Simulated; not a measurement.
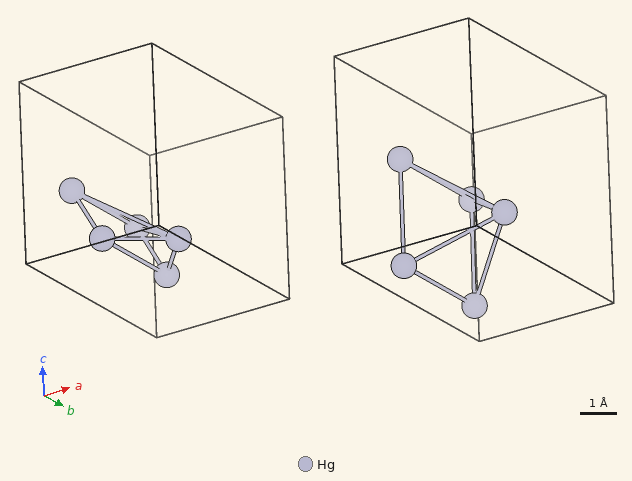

Two geometries of a crystal of Hg (built on the random type) (coarse preliminary run), drawn at one scale. One is the start of a relaxation, the other its converged end. A ball-and-stick model of the cell of the calculation, seen from a free direction.

Computed with DFT PBE, scalar-relativistic, plane waves, PAW. Set-up: plane-wave cutoff 420 eV; k-point mesh 4 × 4 × 4; occupations gaussian; smearing width 0.1 eV; no spin polarisation; cell and atoms relaxed; force threshold 0.04 eV/Å; at most 70 steps.

Which one is relaxed?

Answer. The right one is the relaxed one. Case: random cell with space group Pm (No. 6). Over 8 accepted moves (9 points after the start) the energy falls by 3525 meV per atom. Largest force component: 23 eV/Å at the start, 0.015 eV/Å at the end. Pressure: 53.13 GPa at the start and 0.13 GPa at the end. At 1 point the geometry stayed and the basis and grid were re-selected for the new cell (energy shift of 3.6 meV per atom at most each time). The largest moves relative to the cell, 0.98 Å, are those of Hg atoms. The volume changes by +21.4 %, with a 4.574 → 4.636 Å (+1.3 %), b 6.265 → 6.584 Å (+5.1 %), c 5.642 → 6.430 Å (+14.0 %), β 92.5° → 92.8°. Some distances before and after: Hg–Hg 2.005 → 3.285 Å, Hg–Hg 2.173 → 3.270 Å, Hg–Hg 3.993 → 3.146 Å, Hg–Hg 3.094 → 3.389 Å. Among the angles between lasting bonds that change: Hg–Hg–Hg 107.8° → 61.2°, Hg–Hg–Hg 90.8° → 62.4°, Hg–Hg–Hg 151.4° → 178.7°. The space group stays Pm (No. 6). The run took about 5 core-minutes on a shared host.
